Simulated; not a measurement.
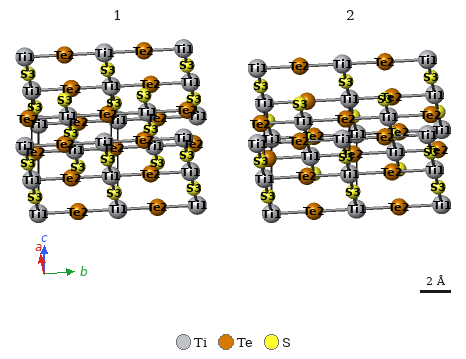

Two geometries of crystalline TiTeS (a generated structure, set up in Immm) (coarse preliminary run), drawn at one scale. One is the start of a relaxation, the other its converged end. Style: ball-and-stick. Shown: the conventional cell (2 times the calculation's cell), repeated 2 × 2 × 1 with one cell outlined, from a free direction. Lengths and directions refer to the drawn axes.

Level of theory: DFT PBE, scalar-relativistic, plane waves, PAW. Set-up: plane-wave cutoff 420 eV; k-point mesh 6 × 6 × 6; occupations gaussian; smearing width 0.1 eV; collinear spin; cell and atoms relaxed; force threshold 0.04 eV/Å; at most 70 steps.

**Which of the two is the end point?**

Structure 2 is the relaxed one. Over 6 accepted moves (8 points after the start) the energy falls by 0.266 eV per cell of the calculation. All forces vanish by symmetry, so only the cell relaxes. The pressure goes from 4.00 to 0.00 GPa. The line search rejected the trial step at point 6 of the run. The SCF was repeated once at an unchanged geometry on a basis and grid sized afresh for the cell, which shifted the energy by 0.1 meV per cell of the calculation at most. The atoms keep their places relative to the cell (all moves are under 0.005 Å). The drawn cell changes as follows: a 4.424 → 4.610 Å (+4.2 %), b 5.333 → 5.717 Å (+7.2 %), c 6.944 → 5.835 Å (−16.0 %); the volume changes by −6.1 %. Near-neighbour distances that change, for instance: Te2–S3 3.472 → 2.918 Å, Ti1–Te2 2.666 → 2.858 Å, Ti1–S3 2.212 → 2.305 Å. The space group stays Immm (No. 71). The run may lie on a higher electronic state than the lowest, so the end point isn't shown to be the ground-state structure. Cost: 3.1 min on 1 thread of Intel(R) Xeon(R) Platinum 8375C CPU @ 2.90GHz (Ice Lake), with other jobs on the host, peak memory 0.73 GiB.
